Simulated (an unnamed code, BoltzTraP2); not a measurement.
# Band extrema and thermoelectric coefficients of TiGe (invented, zincblende type), part 2 of 3

How do electrons and holes move in TiGe (invented, zincblende type)? Find the band edges, their curvature and the transport coefficients against doping.

unnamed code; DFT LDA, scalar-relativistic, plane waves, PAW.

So far, gap on the ground-state mesh (eV): step 2 (a first look on a coarse mesh) 0.417; step 3 (relaxing cell and atoms) 0.103.

**4. Relaxing the structure**

Gaps and masses hang on the geometry, which is therefore relaxed at this level first.

Input file input.yaml:

```yaml
crystal:
  lattice:
    - [0.0, 2.8467873282, 2.8467873282]
    - [2.8467873282, 0.0, 2.8467873282]
    - [2.8467873282, 2.8467873282, 0.0]
  atoms:
    - { symbol: Ti, position: [0.0, 0.0, 0.0] }
    - { symbol: Ge, position: [0.75, 0.75, 0.75] }
kpoints:
  mp_grid: { grid: [12, 12, 12] }
hamiltonian:
  xc: lda
scf:
  occupations: { method: gaussian, width: 0.01 }
output:
  forces: true
  stress: true
  eigenvalues: true
  write_density: true
  write_potential: true
  elf: true
  volumetric_format: npy
relax:
  adjacent_minimum: "off"
  f_tol: 0.005
  max_steps: 80
  cell: { stress_tol: 0.05 }
```

Run with:

```bash
dft run input.yaml --threads 2 --pin off --max-ram 5120MiB --backend cpu --events-out ev --progress --plain --runs-dir out
```

Numbers of over 12 decimals in the logs are rounded to 6 here.

Log:

```text
[...]
Crystal: 2 atoms, lattice volume = 46.142 Å³
Basis set: ecut = 420 eV, 893 PW (Γ)
Bands: 17, of which v1, the nominal top of the filled ones, is band 13 counted from 1 (12 counted from 0)
Symmetry: 24 space group operations
[...]
k-points: 72 of 1728 (time reversal used)
[...]
SCF iter   1: F=—  HF=-6665.079497 eV  |F-HF|=—  |Δ(HF+E_count)|=         —  Δρ=9.50e-3  dr2=4.60e-2  ethr=1.77e-3  ⟨swp⟩=5.5  Hψ=5402  notcnv=0
[...]
SCF iter   6: F=-6665.069606 eV  HF=-6665.069606 eV  |F-HF|=1.62e-10  |Δ(HF+E_count)|=   3.09e-8  Δρ=2.68e-6  dr2=1.61e-9  ethr=3.14e-10  ⟨swp⟩=5.0  Hψ=6808  notcnv=0
SCF 1 converged in 6 iterations: F = -6665.069606 eV  dr2 = 1.61e-9
[...]
relax step   1: F+E_penalty+E_count = -6665.06960552 eV  Δ(F+E_penalty+E_count) = +0.000e0 eV  max|allowed force component| = 1.874e-16 eV/Å  Δτ_max = 0.0000 Å  P = +0.082 GPa  Ω = 46.142 Å³  (6 SCF iters, dr2 threshold 1.00e-7 eV, accepted)
Crystal: 2 atoms, lattice volume = 46.189 Å³
[...]
SCF iter   6: F=-6665.069612 eV  HF=-6665.069612 eV  |F-HF|=9.09e-13  |Δ(HF+E_count)|=  9.09e-13  Δρ=2.25e-8  dr2=2.37e-13  ethr=1.00e-12  ⟨swp⟩=3.6  Hψ=4651  notcnv=0
SCF 2 converged in 6 iterations: F = -6665.069612 eV  dr2 = 2.37e-13
relax step   2: F+E_penalty+E_count = -6665.06961228 eV  Δ(F+E_penalty+E_count) = -6.760e-6 eV  max|allowed force component| = 1.242e-16 eV/Å  Δτ_max = 0.0000 Å  P = +0.009 GPa  Ω = 46.189 Å³  energy of the carried Pulay correction = -6.700e-6 eV  (6 SCF iters, accepted)
[...]
SCF iter   1: F=—  HF=-6665.069620 eV  |F-HF|=—  |Δ(HF+E_count)|=         —  Δρ=6.65e-7  dr2=3.34e-11  ethr=4.16e-8  ⟨swp⟩=3.0  Hψ=8690  notcnv=0
eigensolver tolerance schedule: the retry pair's looser diagonalisation over-reported the residual by 324335.32 of it (diagonalisation noise at an unbounded share of the residual, at the tolerance the schedule requests for it); recorded, not acted on — ethr = c·dr2/N_el stays at c = 1.0e-1
[...]
SCF iter   2: F=—  HF=-6665.069619 eV  |F-HF|=—  |Δ(HF+E_count)|=   1.16e-6  Δρ=4.08e-7  dr2=3.03e-11  ethr=1.00e-12  ⟨swp⟩=3.4  Hψ=2786  notcnv=0
[...]
SCF iter   7: F=-6665.069619 eV  HF=-6665.069619 eV  |F-HF|=9.09e-13  |Δ(HF+E_count)|=  1.82e-12  Δρ=1.58e-9  dr2=5.24e-16  ethr=1.00e-12  ⟨swp⟩=2.5  Hψ=3417  notcnv=0
SCF 3 converged in 7 iterations: F = -6665.069619 eV  dr2 = 5.24e-16
relax step   3: F+E_penalty+E_count = -6665.06961886 eV  Δ(F+E_penalty+E_count) = -6.579e-6 eV  max|allowed force component| = 1.321e-16 eV/Å  Δτ_max = 0.0000 Å  P = +0.009 GPa  Ω = 46.189 Å³  stress off target by 9.26e-3 GPa  SCF on the basis re-selected at this cell (its energy is not comparable with the rows above)  (7 SCF iters)
basis re-selected at this cell: Δ(F+E_penalty+E_count) = -6.579e-6 eV, ΔP = +0.000 GPa vs the last step (what re-selecting the basis moved, of the pressure what is left beyond the Pulay correction that the steps carried, after the strain that the cell walked since its last selection, with what the two solves' SCF thresholds leave and, on support functions, any second-order correction that the steps lacked; it is no m [...]
SCF converged after 7 iterations
Free energy (F): -6665.069619 eV
[...]
Internal energy: -6665.069619 eV  (E = F + TS)
E sigma→0 (E₀):  -6665.069619 eV
Fermi energy:    7.697415 eV
[...]
--- Stress (GPa, compression-positive) ---
        0.009257      -0.000000      -0.000000
       -0.000000       0.009257      -0.000000
       -0.000000       0.000000       0.009257
  P = ⅓ Tr σ = 0.0093 GPa (0.093 kbar)
--- Band table (eV; the first three rows and the last of 72) ---
  k-point 0: bands = [... 9 lower, -1.2938, 6.5616, 6.5616, 6.5616, 8.6836, 8.6836, 12.7975, 14.2585]
  k-point 1: bands = [... 9 lower, -1.2199, 6.4400, 6.5908, 6.5908, 8.6653, 8.6653, 12.7200, 13.9386]
  k-point 2: bands = [... 9 lower, -1.0079, 6.1258, 6.6658, 6.6658, 8.6331, 8.6331, 12.0043, 13.6512]
  k-point 71: bands = [... 9 lower, 0.5962, 5.6014, 6.2382, 7.4233, 7.8347, 8.7711, 9.2115, 9.7887]
--- Relaxed structure (2 steps of the walk, 2 accepted, 1 SCFs on fresh bases) ---
[...]
cell:  # Å, volume = 46.1893 Å³
    - [0, 2.847764, 2.847764]
    - [2.847764, 0, 2.847764]
    - [2.847764, 2.847764, 0]
  atoms:
    - { symbol: Ti, position: [0, 0, 0] }
    - { symbol: Ge, position: [0.750000, 0.750000, 0.750000] }
```

It took 9.3 s on 2 threads of Arm Neoverse V2, shared host; peak memory 0.38 GiB.

Little changed from the start: no atom moved by 0.005 Å and no cell edge by 0.1 %.

This step gave:

- free energy: -6665.0696 eV
- pressure: 0.009257 GPa
- energy per atom: -3332.5348 eV
- volume per atom: 23.09 Å³
- gap on the ground-state mesh: 0.09869 eV
- direct gap on the ground-state mesh: 0.09869 eV

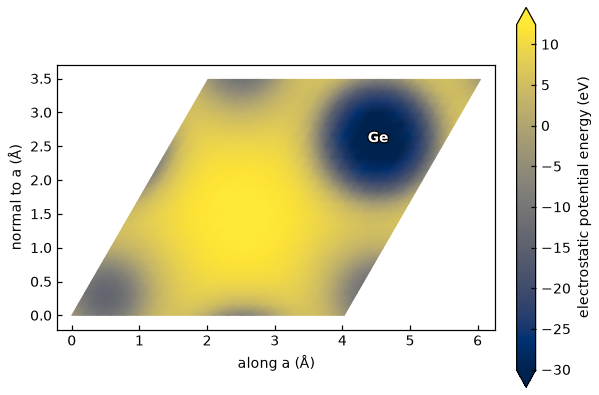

Electrostatic potential energy in the ac plane of the cell as run, not the conventional one, at fractional y = 0.750, with atoms of Ge within 0.2 Å of it. With pseudopotentials it is smooth inside the atoms' cores, unlike the true potential.

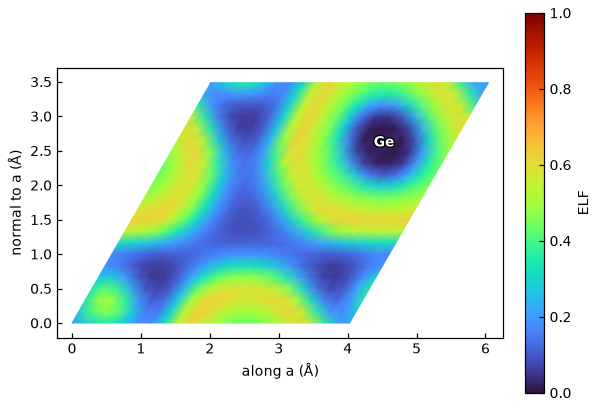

ELF in the ac plane of the cell as run, not the conventional one, at fractional y = 0.750, with atoms of Ge within 0.2 Å of it. It is the smooth field of the valence electrons, not physical close to the nuclei.

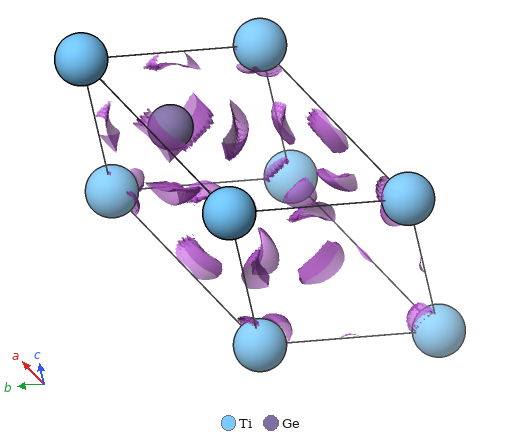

Surface of ELF = 0.64. Drawn on the cell as run, not the conventional one.

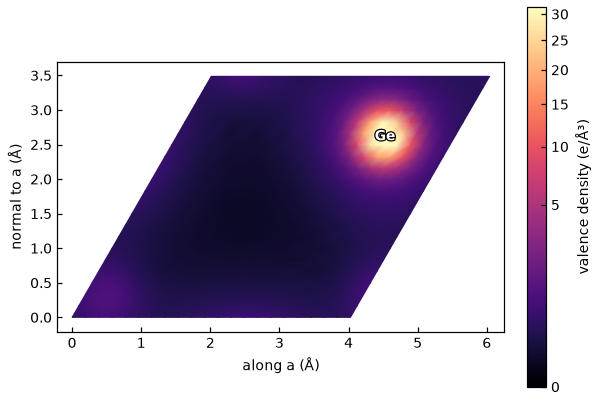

Valence density in the ac plane of the cell as run, not the conventional one, at fractional y = 0.750, with atoms of Ge within 0.2 Å of it. It is the smooth field of the valence electrons, not physical close to the nuclei. The colour scale is stretched toward low values.

**5. Tight relaxation**

The runs that follow take small differences, which need a base closer to rest than an ordinary relaxation gives.

input.yaml, the sections that differ from step 4:

```yaml
crystal:
  lattice:
    - [0.0, 2.8477636782, 2.8477636782]
    - [2.8477636782, 0.0, 2.8477636782]
    - [2.8477636782, 2.8477636782, 0.0]
  atoms:
    - { symbol: Ti, position: [0.0, 0.0, 0.0] }
    - { symbol: Ge, position: [0.75, 0.75, 0.75] }
output:
  forces: true
  stress: true
  eigenvalues: true
relax:
  adjacent_minimum: "off"
  f_tol: 0.001
  max_steps: 60
  cell: { stress_tol: 0.01 }
# kpoints, hamiltonian, scf: as in step 4
```

Log:

```text
[...]
Crystal: 2 atoms, lattice volume = 46.189 Å³
Basis set: ecut = 420 eV, 893 PW (Γ)
Bands: 17, of which v1, the nominal top of the filled ones, is band 13 counted from 1 (12 counted from 0)
Symmetry: 24 space group operations
[...]
k-points: 72 of 1728 (time reversal used)
[...]
k-point 71: bands = [... 9 lower, 0.5962, 5.6014, 6.2382, 7.4233, 7.8347, 8.7711, 9.2115, 9.7887]
--- Relaxed structure (1 steps of the walk, 1 accepted, 1 SCFs on fresh bases) ---
[...]
cell:  # Å, volume = 46.1893 Å³
    - [0.0, 2.8477636782, 2.8477636782]
    - [2.8477636782, 0.0, 2.8477636782]
    - [2.8477636782, 2.8477636782, 0.0]
  atoms:
    - { symbol: Ti, position: [0.0, 0.0, 0.0] }
    - { symbol: Ge, position: [0.75, 0.75, 0.75] }
[key lines of the parts left out:]
SCF converged after 9 iterations
Free energy (F): -6665.069619 eV
Fermi energy:    7.697415 eV
P = ⅓ Tr σ = 0.0093 GPa (0.093 kbar)
```

Wall time 6.2 s (2 threads); peak memory 0.38 GiB; 12 s of CPU time.

Little changed from the start: no atom moved by 0.005 Å and no cell edge by 0.1 %.

**6. Band mesh and path**

A mesh of 20×20×20 points at fixed density shows where the extrema lie and feeds the interpolation.

input.yaml, the sections that differ from step 5:

```yaml
kpoints:
  mp_grid: { grid: [12, 12, 12] }
  band_path:
    path:
      - [[0.0, 0.0, 0.0], [-0.5, -0.5, 0.0], [-0.375, -0.375, 0.25]]
      - [[-0.375, 0.0, 0.375], [0.0, 0.0, 0.0], [0.0, 0.0, 0.5], [-0.5, -0.25, 0.25], [-0.5, -0.5, 0.0]]
    npoints: 8
scf:
  occupations: { method: gaussian, width: 0.01 }
  n_extra_bands: 8
output:
  eigenvalues: true
  boltztrap: { nscf_kmesh: [20, 20, 20] }
checkpoint:
  read: start.run
  write: ck
  compress: false
  write_wavefunctions: false
  write_every: 100000
# crystal, hamiltonian: as in step 5
# relax: removed
```

Log:

```text
[...]
Crystal: 2 atoms, lattice volume = 46.189 Å³
Basis set: ecut = 420 eV, 893 PW (Γ)
Bands: 21, of which v1, the nominal top of the filled ones, is band 13 counted from 1 (12 counted from 0)
Symmetry: 24 space group operations
[...]
k-points: 72 of 1728 (time reversal used)
[...]
SCF iter   6: F=-6665.069619 eV  HF=-6665.069619 eV  |F-HF|=1.82e-12  |Δ(HF+E_count)|=    0.00e0  Δρ=2.48e-8  dr2=2.66e-13  ethr=1.00e-12  ⟨swp⟩=1.0  Hψ=3312  notcnv=0
SCF 1 converged in 6 iterations: F = -6665.069619 eV  dr2 = 2.66e-13
[...]
NSCF: frozen V_eff on 50 k-points
[...]
SCF converged after 6 iterations
Free energy (F): -6665.069619 eV
[...]
Internal energy: -6665.069619 eV  (E = F + TS)
E sigma→0 (E₀):  -6665.069619 eV
Fermi energy:    7.697415 eV
[...]
--- Band table (eV; the first three rows and the last of 72) ---
  k-point 0: bands = [... 9 lower, -1.2938, 6.5616, 6.5616, 6.5616, 8.6836, 8.6836, 12.7975, 14.2585, ... 4 higher]
  k-point 1: bands = [... 9 lower, -1.2199, 6.4400, 6.5908, 6.5908, 8.6653, 8.6653, 12.7200, 13.9386, ... 4 higher]
  k-point 2: bands = [... 9 lower, -1.0079, 6.1258, 6.6658, 6.6658, 8.6331, 8.6331, 12.0043, 13.6512, ... 4 higher]
  k-point 71: bands = [... 9 lower, 0.5962, 5.6014, 6.2382, 7.4233, 7.8347, 8.7711, 9.2115, 9.7887, ... 4 higher]
```

Wall time 11 s (2 threads); peak memory 0.37 GiB; 23 s of CPU time.

The electronic bands at the labelled points (eV, zero at the Fermi level of the run; v1 is the highest filled band, c1 the lowest empty one):

| point | v3 | v2 | v1 | c1 | c2 | c3 | c4 |
| --- | --- | --- | --- | --- | --- | --- | --- |
| Γ | -1.14 | -1.14 | -1.14 | 0.99 | 0.99 | 5.10 | 6.56 |
| X | -2.92 | -0.05 | -0.05 | 0.05 | 1.39 | 1.75 | 2.07 |
| U | -2.40 | -1.18 | -0.33 | 0.28 | 1.13 | 1.61 | 2.38 |
| jump to K | -2.40 | -1.18 | -0.33 | 0.28 | 1.13 | 1.61 | 2.38 |
| Γ | -1.14 | -1.14 | -1.14 | 0.99 | 0.99 | 5.10 | 6.56 |
| L | -2.82 | -0.86 | -0.86 | 1.22 | 1.22 | 1.49 | 4.38 |
| W | -2.10 | -1.46 | -0.27 | 0.14 | 1.07 | 1.51 | 2.09 |
| X | -2.92 | -0.05 | -0.05 | 0.05 | 1.39 | 1.75 | 2.07 |

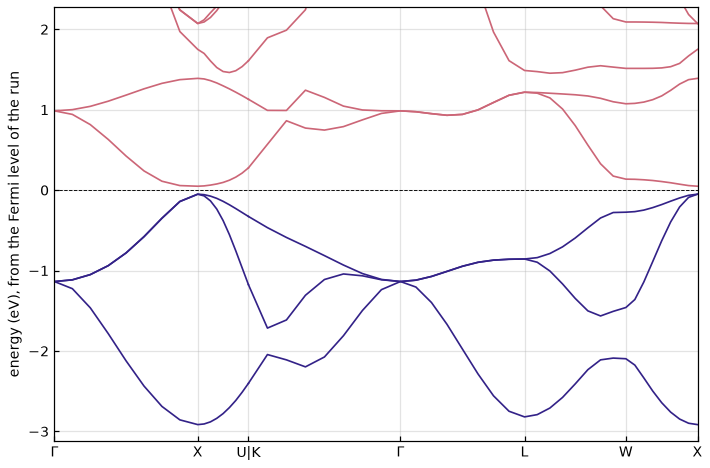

Electronic bands along the path; lines of filled and empty bands in two colours.

The path shows a direct gap of 0.10 eV (valence top at X, conduction bottom at X).

**7. Effective masses**

The curvature is taken from levels at small steps around each extremum, in 13 directions and at two step lengths.

input.yaml, the sections that differ from step 6:

```yaml
kpoints:
  mp_grid: { grid: [12, 12, 12] }
output:
  eigenvalues: true
  eigenstates:
    kpoints:
      - [0.0, -0.5, -0.5]
      - [0.0, -0.496374115, -0.496374115]
      - [0.003625885, -0.5, -0.496374115]
      - [0.003625885, -0.496374115, -0.5]
      - [0.002563888, -0.497436112, -0.494872224]
      - [-0.002563888, -0.497436112, -0.5]
      - [0.002563888, -0.494872224, -0.497436112]
      - [-0.002563888, -0.5, -0.497436112]
      [... 98 more points cut here ...]
# crystal, hamiltonian, scf, checkpoint: as in step 6
```

Log:

```text
[...]
Crystal: 2 atoms, lattice volume = 46.189 Å³
Basis set: ecut = 420 eV, 893 PW (Γ)
Bands: 21, of which v1, the nominal top of the filled ones, is band 13 counted from 1 (12 counted from 0)
Symmetry: 24 space group operations
[...]
k-points: 72 of 1728 (time reversal used)
[...]
SCF iter   6: F=-6665.069619 eV  HF=-6665.069619 eV  |F-HF|=1.82e-12  |Δ(HF+E_count)|=    0.00e0  Δρ=2.48e-8  dr2=2.66e-13  ethr=1.00e-12  ⟨swp⟩=1.0  Hψ=3312  notcnv=0
SCF 1 converged in 6 iterations: F = -6665.069619 eV  dr2 = 2.66e-13
[...]
SCF converged after 6 iterations
Free energy (F): -6665.069619 eV
[...]
Internal energy: -6665.069619 eV  (E = F + TS)
E sigma→0 (E₀):  -6665.069619 eV
Fermi energy:    7.697415 eV
[...]
--- Band table (eV; the first three rows and the last of 72) ---
  k-point 0: bands = [... 9 lower, -1.2938, 6.5616, 6.5616, 6.5616, 8.6836, 8.6836, 12.7975, 14.2585, ... 4 higher]
  k-point 1: bands = [... 9 lower, -1.2199, 6.4400, 6.5908, 6.5908, 8.6653, 8.6653, 12.7200, 13.9386, ... 4 higher]
  k-point 2: bands = [... 9 lower, -1.0079, 6.1258, 6.6658, 6.6658, 8.6331, 8.6331, 12.0043, 13.6512, ... 4 higher]
  k-point 71: bands = [... 9 lower, 0.5962, 5.6014, 6.2382, 7.4233, 7.8347, 8.7711, 9.2115, 9.7887, ... 4 higher]
```

Wall time 6.9 s (2 threads); peak memory 0.37 GiB.

This step gave:

```yaml
gap: 0.0987 eV
least_direct_gap_at_the_extrema: 0.0987 eV
```

Principal masses from central differences at 0.008 and 0.03 1/Å; none where several bands meet, where no mass tensor could be fitted or where the gap at the point is too small for a parabola. Band extrema:

| band | point | k1 | k2 | k3 | valleys in the zone | degeneracy | E - E_VBM (eV) | direct gap there (eV) | m1 (m_e) | m2 (m_e) | m3 (m_e) | DOS mass of one valley (m_e) | conductivity mass (m_e) | non-parabolicity (1/eV) |
| --- | --- | --- | --- | --- | --- | --- | --- | --- | --- | --- | --- | --- | --- | --- |
| conduction | X | 0 | -0.5 | -0.5 | 3 | 1 | 0.0987 | 0.0987 | - | - | - | - | - | - |
| valence | X | 0 | -0.5 | -0.5 | 3 | 2 | 0 | 0.0987 | - | - | - | - | - | - |

Cartesian directions of the cell. Directional masses, by row:

| band | point | branch from the edge | offset from the edge (eV) | m along 100 (m_e) | m along 010 (m_e) | m along 001 (m_e) | m along 110 (m_e) | m along 101 (m_e) | m along 011 (m_e) | m along 111 (m_e) |
| --- | --- | --- | --- | --- | --- | --- | --- | --- | --- | --- |
| conduction | X | 1 | 0 | 19.8 | 1.96 | 1.96 | 2.81 | 2.81 | 1.99 | 2.38 |
| valence | X | 1 | 0 | 0.732 | 1.21 | 1.21 | 0.946 | 0.946 | 1.45 | 1.09 |
| valence | X | 2 | 0 | 0.732 | 0.447 | 0.447 | 0.552 | 0.552 | 0.418 | 0.487 |

Band alignment, in eV, zero at the valence-band maximum:

|  | energy (eV) |
| --- | --- |
| conduction X | 0.10 |
| valence X | 0.00 |
| valence X | 0.00 |

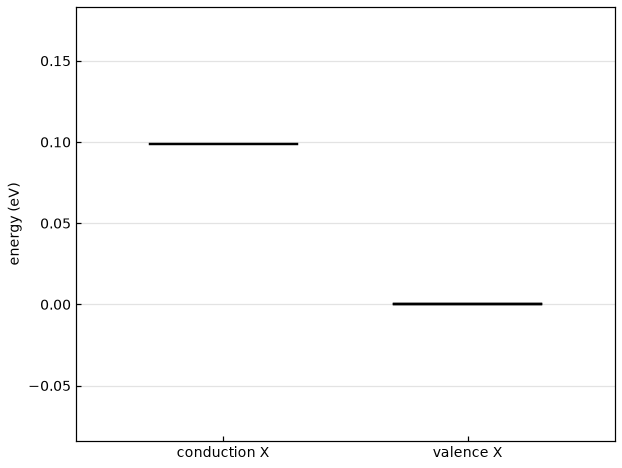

Band alignment.

The refined gap is 0.099 eV, within a few meV of the value on the ground-state mesh.

(Part 2 of 3 ends here.)

[Launcher and loader lines and one remark on files are left out of these logs.]

[Logs are printed without paths, hosts, clocks, repeated set-up lines and the standing remarks that a program may print on its own settings, such as how far it seeks lower states.]

[Hosts, paths, dates, database ids (printed as entryN), source tags and the programs' standing remarks are cut or masked in the printed files.]
